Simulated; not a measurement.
# How the atoms of KBiO₃ vibrate

KBiO₃, cubic, space group Pm3̄m (No. 221), with a = 4.203 Å. The arrows show how the atoms move in two of the vibrations at the zone centre; half a period later all arrows turn round. Modes computed with PBEsol by linear response, at the computed lattice constants.

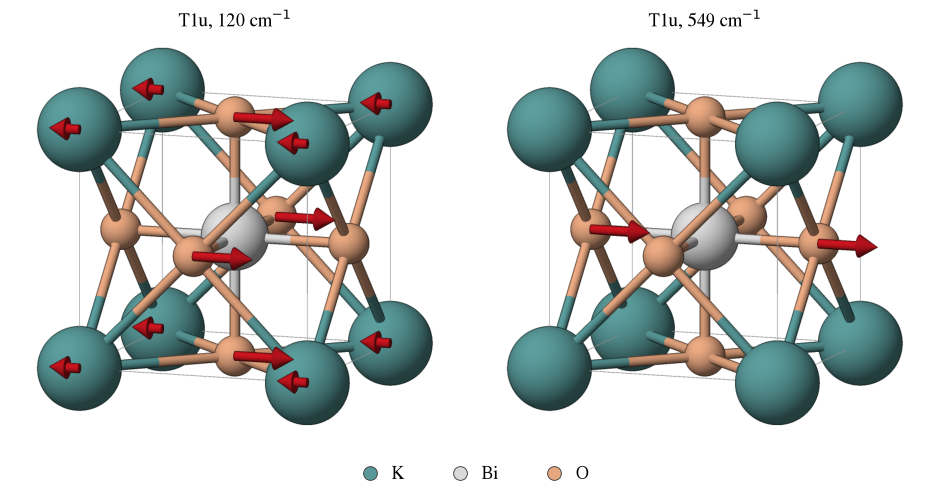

- The T1u mode at 120 cm⁻¹ is threefold, so the motion can also point elsewhere; in it O has 74 % of the kinetic energy.
- The T1u mode at 549 cm⁻¹ is threefold, so the motion can also point elsewhere; in it O has 95 % of the kinetic energy.

Away from the zone centre this structure has imaginary frequencies with PBEsol, so it isn't stable at this level.

This is a hypothetical crystal: its structure was drawn up for calculations, not measured.

Measured cost: 27 s on 4 threads of Arm Neoverse V2, shared host (DFPT phonons, PBEsol, KBiO3, 5 atoms, k-mesh 8×8×8, cutoff 420 eV).
